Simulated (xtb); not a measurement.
**Run report: CH₂GaNO, geometry relaxation (part 1 of 5)**

The run: geometry relaxation of CH₂GaNO, SMILES N=[C]1[O][GaH]1. Method and program: GFN1-xTB (xtb 6.7.1).

The geometry: force field.

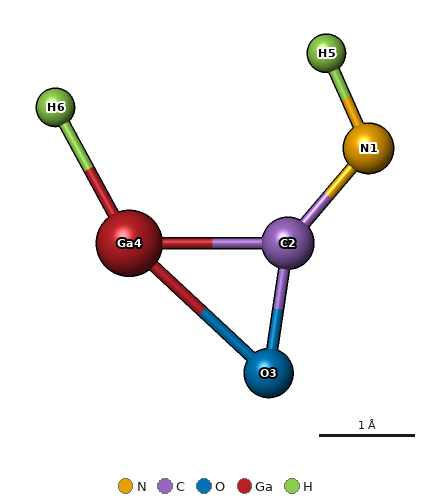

Fig. 1: The input geometry (ball-and-stick view, seen on its broad side; atoms are numbered from 1 in the order of the input). Sticks mark near contacts.

### Input (struc.xyz)
```
6

N      0.95430    -0.73210    -0.82530
C      0.22110    -0.64730     0.25710
O     -0.18730    -1.22210     1.44710
Ga    -0.75440     0.59390     0.80590
H      0.85100     0.09440    -1.53550
H     -1.04260     1.84920    -0.19550
```

Machine: 1 thread of Intel Xeon @ 2.90GHz (Ice Lake), 64 GiB of memory available, shared host.

Command:
```bash
xtb --ohess tight --uhf 0 --gfn 1 -- struc.xyz | tee out.txt
```

### What the program printed
```
* xtb version 6.7.1
   ID    Z sym.   atoms
    1    7 N      1
    2    6 C      2
    3    8 O      3
    4   31 Ga     4
    5    1 H      5, 6

           -------------------------------------------------
          |                Calculation Setup                |
           -------------------------------------------------

          program call               : xtb --ohess tight --uhf 0 --gfn 1 -- struc.xyz
          coordinate file            : struc.xyz
          omp threads                :                     1

           -------------------------------------------------
          |                 G F N 1 - x T B                 |
           -------------------------------------------------

      * Hamiltonian:
        H0-scaling (s, p, d)           1.850000    2.250000    2.000000
        zeta-weighting                 0.000000
      * Dispersion:
        s8                             2.400000
        a1                             0.630000
        a2                             5.000000
        s9                             0.000000
      * Repulsion:
        kExp                           1.500000
        rExp                           1.000000
      * Coulomb:
        alpha                          2.000000
        third order                    atomic
        anisotropic                    false
      * Halogen bond correction:
        rad-scale                      1.300000
        damping                        0.440000

          ...................................................
          :                      SETUP                      :
          :.................................................:
          :  # basis functions                  26          :
          :  # atomic orbitals                  25          :
          :  # shells                           13          :
          :  # electrons                        20          :
          :  # halogen bonds                     0          :
          :  max. iterations                   250          :
          :  Hamiltonian                  GFN1-xTB          :
          :  restarted?                      false          :
          :  GBSA solvation                  false          :
          :  PC potential                    false          :
          :  electronic temp.          300.0000000     K    :
          :  accuracy                    1.0000000          :
          :  -> integral cutoff          0.2500000E+02      :
          :  -> integral neglect         0.1000000E-07      :
          :  -> SCF convergence          0.1000000E-05 Eh   :
          :  -> wf. convergence          0.2000000E-04 e    :
          :  Broyden damping             0.4000000          :
          :  net charge                          0          :
          :  unpaired electrons                  0          :
          ...................................................

 iter      E             dE          RMSdq      gap      omega  full diag
   1    -12.1518842 -0.121519E+02  0.743E+00    2.20       0.0  T
   2    -12.2460964 -0.942122E-01  0.588E+00    1.63       1.0  T
   3    -12.3128145 -0.667181E-01  0.285E+00    1.30       1.0  T
   4    -12.3125355  0.279036E-03  0.153E+00    1.28       1.0  T
   5    -12.3321045 -0.195691E-01  0.116E-01    1.20       1.0  T
   6    -12.3321463 -0.417768E-04  0.730E-02    1.20       1.0  T
   7    -12.3321851 -0.387761E-04  0.214E-02    1.20       1.9  T
   8    -12.3321839  0.119973E-05  0.194E-02    1.20       2.1  T
   9    -12.3321868 -0.287600E-05  0.119E-03    1.20      34.2  T
  10    -12.3321868 -0.145088E-07  0.280E-04    1.20     146.1  T
  11    -12.3321868 -0.756735E-09  0.892E-05    1.20     457.6  T
  12    -12.3321868 -0.582521E-10  0.432E-05    1.20     944.9  T

   *** convergence criteria satisfied after 12 iterations ***

         #    Occupation            Energy/Eh            Energy/eV
      -------------------------------------------------------------
         1        2.0000           -0.7516526             -20.4535
       ...           ...                  ...                  ...
         4        2.0000           -0.5895186             -16.0416
         5        2.0000           -0.5443309             -14.8120
         6        2.0000           -0.5368038             -14.6072
         7        2.0000           -0.4972896             -13.5319
         8        2.0000           -0.4759605             -12.9515
         9        2.0000           -0.4369407             -11.8898
        10        2.0000           -0.3482250              -9.4757 (HOMO)
        11                         -0.3040423              -8.2734 (LUMO)
        12                         -0.2713826              -7.3847
        13                         -0.1644001              -4.4736
        14                         -0.1520600              -4.1378
        15                         -0.1087625              -2.9596
       ...                                ...                  ...
        25                          0.9447742              25.7086
      -------------------------------------------------------------
                  HL-Gap            0.0441828 Eh            1.2023 eV
             Fermi-level           -0.3261337 Eh           -8.8745 eV

 SCC (total)                   0 d,  0 h,  0 min,  0.005 sec
 SCC setup                      ...        0 min,  0.000 sec (  1.341%)
 Dispersion                     ...        0 min,  0.000 sec (  0.590%)
 classical contributions        ...        0 min,  0.000 sec (  0.308%)
 integral evaluation            ...        0 min,  0.001 sec ( 25.094%)
 iterations                     ...        0 min,  0.002 sec ( 33.390%)
 molecular gradient             ...        0 min,  0.002 sec ( 36.964%)
 printout                       ...        0 min,  0.000 sec (  2.155%)

         :::::::::::::::::::::::::::::::::::::::::::::::::::::
         ::                     SUMMARY                     ::
         :::::::::::::::::::::::::::::::::::::::::::::::::::::
         :: total energy             -12.211139534936 Eh    ::
         :: gradient norm              0.297785656649 Eh/a0 ::
         :: HOMO-LUMO gap              1.202273872531 eV    ::
         ::.................................................::
         :: SCC energy               -12.332186784885 Eh    ::
         :: -> electrostatic           0.079322543271 Eh    ::
         :: repulsion energy           0.122468963782 Eh    ::
         :: dispersion energy         -0.001421713833 Eh    ::
         :: halogen bond corr.         0.000000000000 Eh    ::
         :: add. restraining           0.000000000000 Eh    ::
         :: total charge               0.000000000000 e     ::
         :::::::::::::::::::::::::::::::::::::::::::::::::::::

      -----------------------------------------------------------
     |                   =====================                   |
     |                        A N C O P T                        |
     |                   =====================                   |
     |               Approximate Normal Coordinate               |
     |                Rational Function Optimizer                |
      -----------------------------------------------------------
      -----------------------------------------------------------
     |                   =====================                   |
     |                        A N C O P T                        |
     |                   =====================                   |
     |               Approximate Normal Coordinate               |
     |                Rational Function Optimizer                |
      -----------------------------------------------------------

          ...................................................
          :                      SETUP                      :
          :.................................................:
          :   optimization level             tight          :
          :   max. optcycles                   200          :
          :   ANC micro-cycles                  20          :
          :   degrees of freedom                12          :
          :.................................................:
          :   RF solver                   davidson          :
          :   write xtbopt.log                true          :
          :   linear?                        false          :
          :   energy convergence         0.1000000E-05 Eh   :
          :   grad. convergence          0.8000000E-03 Eh/α :
          :   maxmium RF displ.          1.0000000          :
          :   Hlow (freq-cutoff)         0.1000000E-01      :
          :   Hmax (freq-cutoff)         5.0000000          :
          :   S6 in model hess.         20.0000000          :
          ...................................................

generating ANC from exact Hessian ...
Using Lindh-Hessian (1995)
 Shifting diagonal of input Hessian by    3.9947497201754424E-003
 Lowest  eigenvalues of input Hessian
    0.000000    0.000000    0.000000    0.000000    0.000000    0.000000
    0.010000    0.010388    0.016117    0.074401    0.084760    0.167967
    0.276641    0.446164    0.797318    0.962316    1.453212    2.217980
 Highest eigenvalues
    0.276641    0.446164    0.797318    0.962316    1.453212    2.217980

........................................................................
.............................. CYCLE    1 ..............................
........................................................................

 iter      E             dE          RMSdq      gap      omega  full diag
   1    -12.3321868 -0.123322E+02  0.392E-06    1.20       0.0  T
   2    -12.3321868  0.106581E-12  0.490E-06    1.20    8331.2  T
   3    -12.3321868 -0.328626E-12  0.312E-07    1.20  100000.0  T
     SCC iter.                  ...        0 min,  0.001 sec
     gradient                   ...        0 min,  0.002 sec
 * total energy  :   -12.2111395 Eh     change       -0.1248601E-10 Eh
   gradient norm :     0.2977847 Eh/α   predicted     0.0000000E+00 (-100.00%)
   displ. norm   :     0.4179649 α      lambda       -0.8167582E-01
   maximum displ.:     0.2195493 α      in ANC's #7, #6, #4, ...

........................................................................
.............................. CYCLE    2 ..............................
........................................................................

 iter      E             dE          RMSdq      gap      omega  full diag
   1    -12.3411830 -0.123412E+02  0.146E+00    1.15       0.0  T
   2    -12.3182789  0.229041E-01  0.175E+00    1.18       1.0  T
   3    -12.3610250 -0.427461E-01  0.435E-01    1.08       1.0  T
   4    -12.3614908 -0.465784E-03  0.169E-01    1.03       1.0  T
   5    -12.3616884 -0.197613E-03  0.346E-02    1.03       1.2  T
   6    -12.3616957 -0.723717E-05  0.183E-02    1.04       2.2  T
   7    -12.3616974 -0.170761E-05  0.393E-03    1.04      10.4  T
   8    -12.3616974 -0.761480E-07  0.220E-03    1.04      18.5  T
   9    -12.3616975 -0.187060E-07  0.845E-04    1.04      48.3  T
  10    -12.3616975 -0.243457E-08  0.196E-04    1.04     207.9  T
  11    -12.3616975 -0.267351E-09  0.609E-06    1.04    6706.3  T
     SCC iter.                  ...        0 min,  0.001 sec
     gradient                   ...        0 min,  0.002 sec
 * total energy  :   -12.2706232 Eh     change       -0.5948371E-01 Eh
   gradient norm :     0.1447825 Eh/α   predicted    -0.4797206E-01 ( -19.35%)
   displ. norm   :     0.5937674 α      lambda       -0.6722356E-01
   maximum displ.:     0.3559450 α      in ANC's #6, #7, #8, ...

........................................................................
.............................. CYCLE    3 ..............................
........................................................................

 iter      E             dE          RMSdq      gap      omega  full diag
   1    -12.4035252 -0.124035E+02  0.156E+00    1.86       0.0  T
   2    -12.4082443 -0.471906E-02  0.118E+00    1.43       1.0  T
   3    -12.4275135 -0.192692E-01  0.432E-01    1.59       1.0  T
   4    -12.4282473 -0.733859E-03  0.128E-01    1.49       1.0  T
   5    -12.4282589 -0.115366E-04  0.706E-02    1.49       1.0  T
   6    -12.4283063 -0.473899E-04  0.273E-02    1.50       1.5  T
   7    -12.4283105 -0.422436E-05  0.165E-02    1.52       2.5  T
   8    -12.4283133 -0.283523E-05  0.486E-03    1.51       8.4  T
   9    -12.4283136 -0.245024E-06  0.315E-04    1.51     129.6  T
  10    -12.4283136 -0.108816E-08  0.770E-05    1.51     530.2  T
  11    -12.4283136 -0.449525E-10  0.480E-06    1.51    8500.0  T
     SCC iter.                  ...        0 min,  0.001 sec
     gradient                   ...        0 min,  0.002 sec
 * total energy  :   -12.3257095 Eh     change       -0.5508622E-01 Eh
   gradient norm :     0.1381339 Eh/α   predicted    -0.4546192E-01 ( -17.47%)
   displ. norm   :     0.6472363 α      lambda       -0.5734764E-01
   maximum displ.:     0.3631527 α      in ANC's #6, #11, #1, ...

........................................................................
.............................. CYCLE    4 ..............................
........................................................................

 iter      E             dE          RMSdq      gap      omega  full diag
   1    -12.4775306 -0.124775E+02  0.144E+00    2.66       0.0  T
   2    -12.4923103 -0.147797E-01  0.751E-01    2.05       1.0  T
   3    -12.4962862 -0.397595E-02  0.293E-01    2.13       1.0  T
   4    -12.4963321 -0.458447E-04  0.121E-01    2.12       1.0  T
   5    -12.4963358 -0.377519E-05  0.138E-02    2.12       2.9  T
   6    -12.4963366 -0.805338E-06  0.382E-03    2.12      10.7  T
   7    -12.4963367 -0.346597E-07  0.740E-04    2.12      55.2  T
   8    -12.4963367 -0.337973E-09  0.578E-04    2.12      70.6  T
   9    -12.4963367 -0.319362E-08  0.279E-05    2.12    1463.5  T
  10    -12.4963367 -0.480327E-11  0.770E-06    2.12    5303.2  T
     SCC iter.                  ...        0 min,  0.001 sec
     gradient                   ...        0 min,  0.002 sec
 * total energy  :   -12.3535746 Eh     change       -0.2786516E-01 Eh
   gradient norm :     0.0961234 Eh/α   predicted    -0.4068568E-01 (  46.01%)
   displ. norm   :     0.3996281 α      lambda       -0.1816192E-01
   maximum displ.:     0.2884435 α      in ANC's #3, #2, #6, ...

........................................................................
.............................. CYCLE    5 ..............................
........................................................................

 iter      E             dE          RMSdq      gap      omega  full diag
   1    -12.4770937 -0.124771E+02  0.244E-01    2.08       0.0  T
   2    -12.4773730 -0.279333E-03  0.194E-01    2.16       1.0  T
   3    -12.4775368 -0.163768E-03  0.716E-02    2.14       1.0  T
   4    -12.4775364  0.450551E-06  0.237E-02    2.14       1.7  T
   5    -12.4775379 -0.154817E-05  0.425E-03    2.14       9.6  T
   6    -12.4775380 -0.682773E-07  0.812E-04    2.14      50.3  T
   7    -12.4775380 -0.854380E-09  0.122E-04    2.14     334.9  T
   8    -12.4775380 -0.106327E-09  0.149E-05    2.14    2733.5  T
     SCC iter.                  ...        0 min,  0.001 sec
     gradient                   ...        0 min,  0.002 sec
 * total energy  :   -12.3630025 Eh     change       -0.9427869E-02 Eh
   gradient norm :     0.0633110 Eh/α   predicted    -0.1053121E-01 (  11.70%)
   displ. norm   :     0.3802720 α      lambda       -0.9373317E-02
   maximum displ.:     0.3032206 α      in ANC's #2, #7, #8, ...
```

Timing: the xtb run behind this (6 atoms in its input) took 0.26 s on one thread of Intel Xeon Platinum 8375C (Ice Lake). The machine was shared with other jobs.
